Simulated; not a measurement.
# C2H3Ge: rigid scan of one bond length

How does the energy of C2H3Ge change as one bond is stretched? A script is to give a rigid scan of one bond length; the system is C2H3Ge.

Computed with an electronic-structure code through its Python package. Level of theory: CAM-B3LYP/def2-SVP.

**1. Starting point**

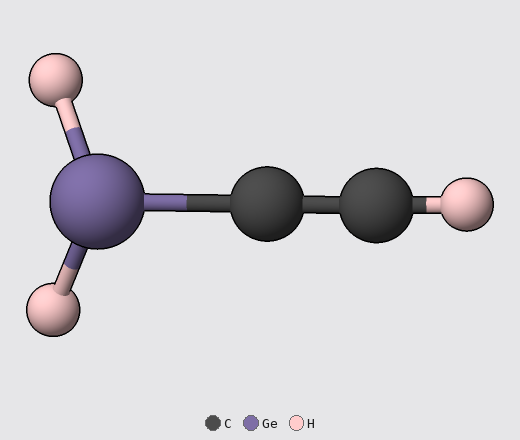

The structure that the script starts from, seen from a chosen angle (carbon dark grey, germanium purple, hydrogen pink).

The script holds or builds the structure itself.

**2. The code**

scan.py reads:

```python
'''Stretching a bond of C2H3Ge, the rest held rigid.'''

import dft
import numpy as np


def main() -> None:
    geometry_ang = [
        ('C', (-0.5997, -1.6876, -0.1272)),
        ('C', (-0.0686, -0.5993, -0.0068)),
        ('Ge', (0.8185, 1.0494, 0.1892)),
        ('H', (-1.0862, -2.5507, -0.2595)),
        ('H', (0.8168, 1.824, -1.1516)),
        ('H', (0.1614, 1.9002, 1.3096)),
    ]
    system = dft.Crystal.molecule()
    for symbol, xyz in geometry_ang:
        system = system.atom(symbol, xyz)

    symbols = [site.symbol for site in system.cartesian_sites]
    start = np.array([site.position_ang for site in system.cartesian_sites])
    axis = (start[2] - start[1]) / np.linalg.norm(start[2] - start[1])
    moving = [2, 4, 5]
    lengths, energies = [1.657, 1.732, 1.807, 1.882, 1.958, 2.033, 2.108, 2.221], []
    for length in lengths:
        xyz = start.copy()
        xyz[moving] += (length - np.linalg.norm(start[2] - start[1])) * axis
        point = dft.Crystal.molecule()
        for symbol, place in zip(symbols, xyz):
            point = point.atom(symbol, place.tolist())
        calculation = (
            point.calculation()
            .basis(gaussian='def2-SVP')
            .functional('cam_b3lyp')
            .spin('collinear', total=1)
        )
        r = calculation.run().report
        energies.append(r['free_energy_ev'])
        print(f'r = {length:6.3f} A  E = {energies[-1]:.5f} eV  <S^2> = {abs(r["mean_field"]["state"]["spin_squared"]):.3f}')

    # quartic fit about the minimum
    fit = np.polynomial.Polynomial.fit(lengths, np.array(energies) - min(energies), 4).convert()
    roots = [r.real for r in fit.deriv().roots() if abs(r.imag) < 1e-9 and fit.deriv(2)(r.real) > 0]
    r_e = min(roots, key=lambda r: abs(r - lengths[int(np.argmin(energies))]))
    print(f'minimum of the fit at {r_e:.4f} A, force constant {fit.deriv(2)(r_e):.2f} eV/A^2')


if __name__ == '__main__':
    main()
```

**3. The input behind the calls**

The package turns the script's settings into the engine's input (first run):

```yaml
crystal:
  periodic: [false, false, false]
  atoms:
    - { symbol: C, position_ang: [-0.5997, -1.6876, -0.1272] }
    - { symbol: C, position_ang: [-0.0686, -0.5993, -0.0068] }
    - { symbol: Ge, position_ang: [0.7122620710568894, 0.8519538570076584, 0.16572729785497728] }
    - { symbol: H, position_ang: [-1.0862, -2.5507, -0.2595] }
    - { symbol: H, position_ang: [0.7105620710568894, 1.6265538570076583, -1.1750727021450227] }
    - { symbol: H, position_ang: [0.05516207105688943, 1.7027538570076581, 1.2861272978549774] }
basis:
  gaussian:
    orbitals: def2-SVP
hamiltonian:
  xc: cam_b3lyp
magnetization:
  spin_polarized: true
  initial_magnetization: 1.0
```

**4. Running it**

Run with:

```console
$ python scan.py
```

The program printed:

```text
r =  1.657 A  E = -58630.11391 eV  <S^2> = 0.764
r =  1.732 A  E = -58630.57974 eV  <S^2> = 0.761
r =  1.807 A  E = -58630.81988 eV  <S^2> = 0.758
r =  1.882 A  E = -58630.89621 eV  <S^2> = 0.756
r =  1.958 A  E = -58630.85351 eV  <S^2> = 0.755
r =  2.033 A  E = -58630.72741 eV  <S^2> = 0.754
r =  2.108 A  E = -58630.54340 eV  <S^2> = 0.753
r =  2.221 A  E = -58630.19717 eV  <S^2> = 0.752
minimum of the fit at 1.8883 A, force constant 20.41 eV/A^2
```

It took 38 s on 1 thread of Arm Neoverse V1, shared host; peak memory 0.27 GiB.

**5. What changed from run to run**

The engine's inputs for some of the other runs:

Run 2, against run 1:

```diff
@@ -6 +6 @@
-    - { symbol: Ge, position_ang: [0.7122620710568894, 0.8519538570076584, 0.16572729785497728] }
+    - { symbol: Ge, position_ang: [0.7476058582199955, 0.9176412675541727, 0.17353631857864854] }
@@ -8,2 +8,2 @@
-    - { symbol: H, position_ang: [0.7105620710568894, 1.6265538570076583, -1.1750727021450227] }
-    - { symbol: H, position_ang: [0.05516207105688943, 1.7027538570076581, 1.2861272978549774] }
+    - { symbol: H, position_ang: [0.7459058582199954, 1.6922412675541727, -1.1672636814213515] }
+    - { symbol: H, position_ang: [0.09050585821999545, 1.7684412675541725, 1.2939363185786485] }
```

Run 6, against run 1:

```diff
@@ -6 +6 @@
-    - { symbol: Ge, position_ang: [0.7122620710568894, 0.8519538570076584, 0.16572729785497728] }
+    - { symbol: Ge, position_ang: [0.8894522573679277, 1.1812667418808505, 0.20487652174964924] }
@@ -8,2 +8,2 @@
-    - { symbol: H, position_ang: [0.7105620710568894, 1.6265538570076583, -1.1750727021450227] }
-    - { symbol: H, position_ang: [0.05516207105688943, 1.7027538570076581, 1.2861272978549774] }
+    - { symbol: H, position_ang: [0.8877522573679276, 1.9558667418808504, -1.1359234782503507] }
+    - { symbol: H, position_ang: [0.23235225736792764, 2.0320667418808505, 1.3252765217496494] }
```

Run 8, against run 1:

```diff
@@ -6 +6 @@
-    - { symbol: Ge, position_ang: [0.7122620710568894, 0.8519538570076584, 0.16572729785497728] }
+    - { symbol: Ge, position_ang: [0.9780473505234468, 1.3459231843174468, 0.22445113369698522] }
@@ -8,2 +8,2 @@
-    - { symbol: H, position_ang: [0.7105620710568894, 1.6265538570076583, -1.1750727021450227] }
-    - { symbol: H, position_ang: [0.05516207105688943, 1.7027538570076581, 1.2861272978549774] }
+    - { symbol: H, position_ang: [0.9763473505234468, 2.1205231843174466, -1.1163488663030148] }
+    - { symbol: H, position_ang: [0.32094735052344686, 2.1967231843174466, 1.3448511336969853] }
```

**6. What each run gave**

From the records of these 8 runs:

```tsv
run	distance (Å)	energy from run 4 (eV)	<S²>	SCF cycles	CPU time (s)
1	1.66	0.7823	0.76	24	4.9
2	1.73	0.3165	0.76	24	4.7
3	1.81	0.0763	0.76	23	4.5
4	1.88	0.0000	0.76	23	4.5
5	1.96	0.0427	0.75	23	4.5
6	2.03	0.1688	0.75	23	4.5
7	2.11	0.3528	0.75	24	4.4
8	2.22	0.6990	0.75	23	4.4
```

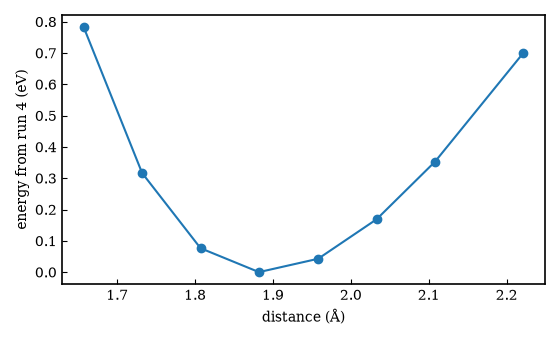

Energy against distance; lines join the points.

**7. What came out**

| quantity | value |
| --- | --- |
| bond length at the fit's minimum | 1.8883 Å |
| runs compared | 8 |
| range of energy | 0.782 eV |
| lowest point, distance (Å) | 1.88 |

What this shows: The lowest point, at 1.88, lies inside the range. The ends stand 0.782 and 0.699 eV above it. The distance scanned is the script's pair 1, 2. Reading the output:
- The rest of the molecule is held rigid at a force-field or estimated start geometry, and the basis set is modest; single-reference methods fail as a bond breaks.
- The run takes the species as open-shell (spin multiplicity 2), which needn't be its ground state.
